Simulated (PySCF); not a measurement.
**C4H12N2OSi: density, localisation and related maps**

```xyz
20

C    -2.9699   -0.7213    0.0177
C    -1.5346   -0.3422   -0.3301
C    -0.7846    0.2126    0.8783
Si    1.0149    0.7007    0.5237
N     1.0452    1.7052   -0.8696
N     1.8557   -0.7772    0.0561
C     3.1280   -0.6822   -0.3445
O     3.7249    0.3653   -0.4130
H    -2.9870   -1.4819    0.7961
H    -3.5151    0.1477    0.3800
H    -3.4885   -1.1121   -0.8553
H    -1.0143   -1.2227   -0.7130
H    -1.5387    0.4047   -1.1248
H    -1.3146    1.0896    1.2484
H    -0.8179   -0.5202    1.6858
H     1.6751    1.1672    1.7494
H     0.5303    2.5712   -0.8693
H     1.9542    1.8418   -1.2874
H     1.4320   -1.6889    0.0819
H     3.5997   -1.6465   -0.6134
```

Geometry: GFN2-xTB.

Method: PySCF 2.14.0, PBE0/pcSseg-1, SCF density, gas phase, non-relativistic.

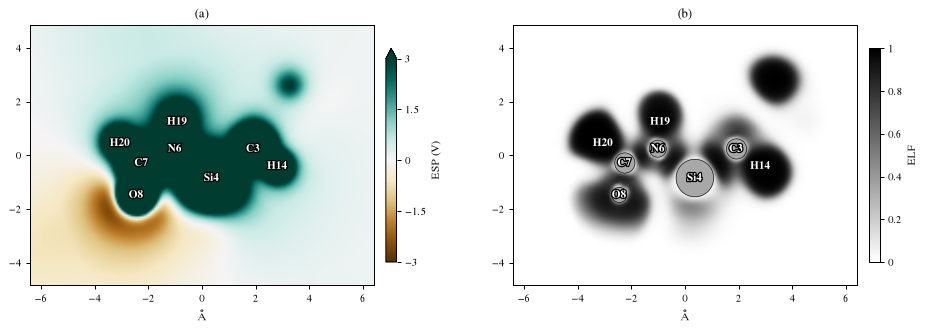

Figure 1. (a) electrostatic potential; (b) ELF on the plane of atoms N6, C7 and H20. Grey discs cover the atomic cores in the ELF map.

### Interpret the plot.

Atoms in the plane: C, Si, N, O and H.
C–O (1.21 Å): the ELF peaks at about 0.85 between the atoms; a short, multiple covalent bond.
C–N (1.34 Å): the ELF peaks at about 0.90 between the atoms, as expected for a covalent bond.
C–Si (1.90 Å): the ELF peaks at about 0.95 between the atoms: localised, covalent bonding.
N–H (1.01 Å): the ELF climbs to about 1 towards the hydrogen, as it does in any bond to H: an ordinary covalent bond to hydrogen.
Si–N (1.76 Å): the ELF peaks at about 0.95 between the atoms: a polar covalent bond.
The ELF also peaks beside O8, away from the bonds: lone-pair regions.
In this plane, outside the dense part of the molecule, the potential is most negative (−2.5 V) near O8.

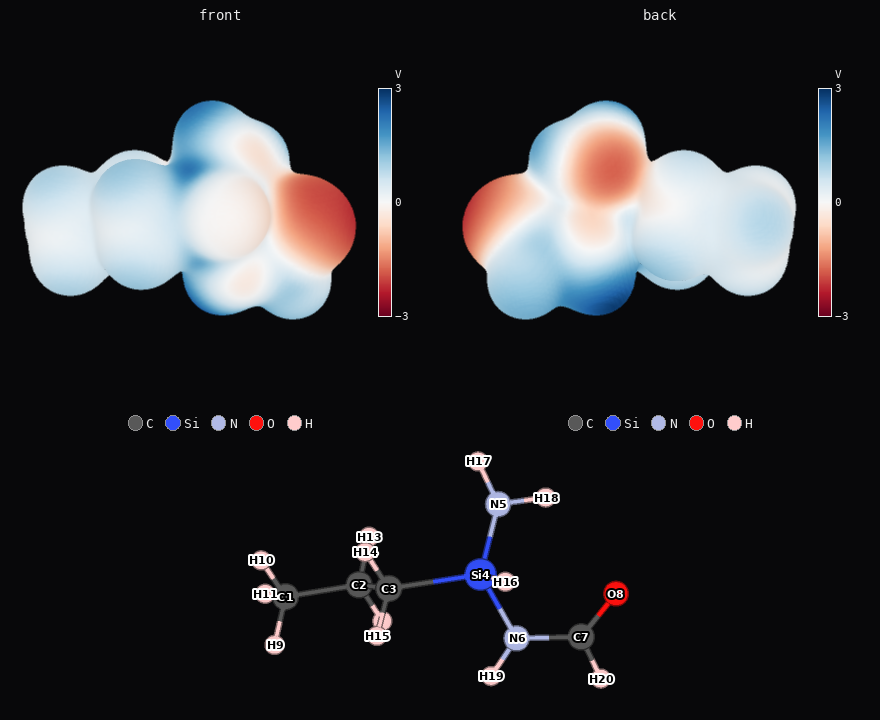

Figure 2. The molecular electrostatic potential painted on the density surface at 0.004 e/bohr³, seen from the front and from behind; red is negative and blue positive. The bare structure is drawn below in the same view.

### Where is the surface potential most negative and most positive?

The most negative region (about −2.2 V, or −51 kcal/mol for a unit charge) lies over O8, the most positive (about +2.7 V, or +62 kcal/mol for a unit charge) over H19. O8 is a likely acceptor of a hydrogen bond.

Time and hardware: the PBE0/pcSseg-1 NMR shielding run behind this (20 atoms in its input) took 24 s (wall time) on one thread of AMD EPYC 9B45, with a peak memory of 0.97 GiB. The host was shared with other jobs.
